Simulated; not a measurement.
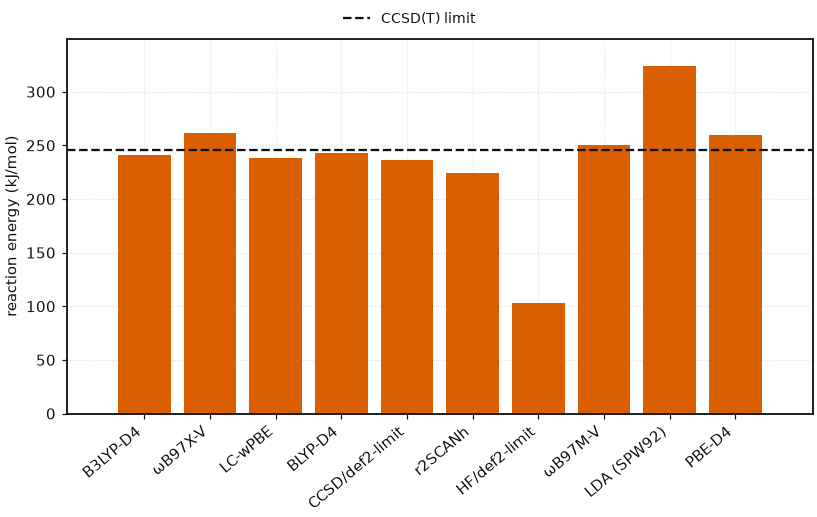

Electronic reaction energy of CH₆AlBO (OC[BH][AlH2]) → CH₂ ([CH2]) [triplet] + AlBH₄O (O[BH][AlH2]) (SMILES in brackets) at several levels (functionals in def2-TZVPP unless a basis is named), isolated molecules at PBE0-D4 triple-zeta geometries, minima by their frequencies, no zero-point or thermal terms. The line is frozen-core CCSD(T) at the basis limit (MP2 extrapolated from triple and quadruple zeta, plus CCSD(T) less MP2 in a smaller set). No dispersion term is added to LC-wPBE and r2SCANh. The limit lies 13.0 kJ/mol from CCSD(T)/def2-TZVPP, so the line itself is uncertain by a part of that.

Which level comes closest to the line (CCSD(T) limit), and which misses most?

Answer. Closest BLYP-D4 (242.5 kJ/mol), against 245.7 kJ/mol; farthest HF/def2-limit (102.9 kJ/mol).

Give the values.

Answer.
| level | kJ/mol | less CCSD(T) limit |
| --- | --- | --- |
| B3LYP-D4 | 241.3 | −4.4 |
| ωB97X-V | 261.1 | 15.4 |
| LC-wPBE | 237.8 | −7.9 |
| BLYP-D4 | 242.5 | −3.2 |
| CCSD/def2-limit | 236.1 | −9.6 |
| r2SCANh | 224.1 | −21.6 |
| HF/def2-limit | 102.9 | −142.8 |
| ωB97M-V | 250.3 | 4.6 |
| LDA (SPW92) | 323.6 | 77.9 |
| PBE-D4 | 259.7 | 14.0 |
| CCSD(T) limit | 245.7 | 0.0 |

Known limits of this run: one conformer of each flexible molecule; other spin states of the triplet species weren't compared here.
